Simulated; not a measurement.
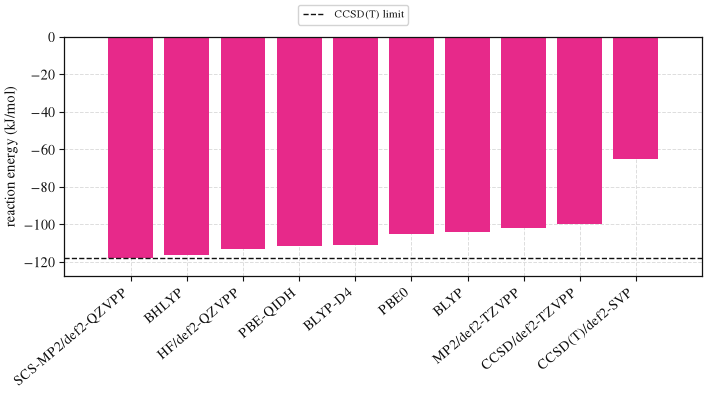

Electronic reaction energy of K₂ ([K][K]) + HBr (Br) → KBr ([K][Br]) + KH ([KH]) (SMILES in brackets) at several levels (functionals in def2-TZVPP unless a basis is named), isolated molecules at PBE0-D4 triple-zeta geometries, minima by their frequencies, no zero-point or thermal terms. The line is frozen-core CCSD(T) at the basis limit (MP2 extrapolated from triple and quadruple zeta, plus CCSD(T) less MP2 in a smaller set). PBE-QIDH holds a correlation term that converges slowly with the basis, so part of the distance to the limit is basis error. No dispersion term is added to BHLYP, PBE-QIDH, PBE0 and BLYP. The distance of SCS-MP2/def2-QZVPP, MP2/def2-TZVPP, CCSD/def2-TZVPP and CCSD(T)/def2-SVP to the limit includes basis error. The limit lies 21.9 kJ/mol from CCSD(T)/def2-TZVPP, so the line itself is uncertain by a part of that.

What do zero-point energy and temperature add?

Answer. Zero-point change −9.4 kJ/mol; at 298.15 K and 1 bar the CCSD(T) limit plus thermal terms gives an enthalpy of reaction of −127.6 and a free energy of −127.7 kJ/mol (harmonic PBE0-D4 modes, ideal gas).

Give the values.

Answer.
```
             level  kJ/mol  less CCSD(T) limit
SCS-MP2/def2-QZVPP  −118.0                −0.3
             BHLYP  −116.5                 1.2
     HF/def2-QZVPP  −113.4                 4.4
          PBE-QIDH  −111.3                 6.5
           BLYP-D4  −110.9                 6.8
              PBE0  −104.9                12.8
              BLYP  −104.3                13.4
    MP2/def2-TZVPP  −102.1                15.6
   CCSD/def2-TZVPP  −100.0                17.8
  CCSD(T)/def2-SVP   −65.1                52.7
     CCSD(T) limit  −117.7                 0.0
```

Known limits of this run: no scalar relativity up to krypton; outer-core shells are correlated without core-valence functions, which makes the correlated values less sure.
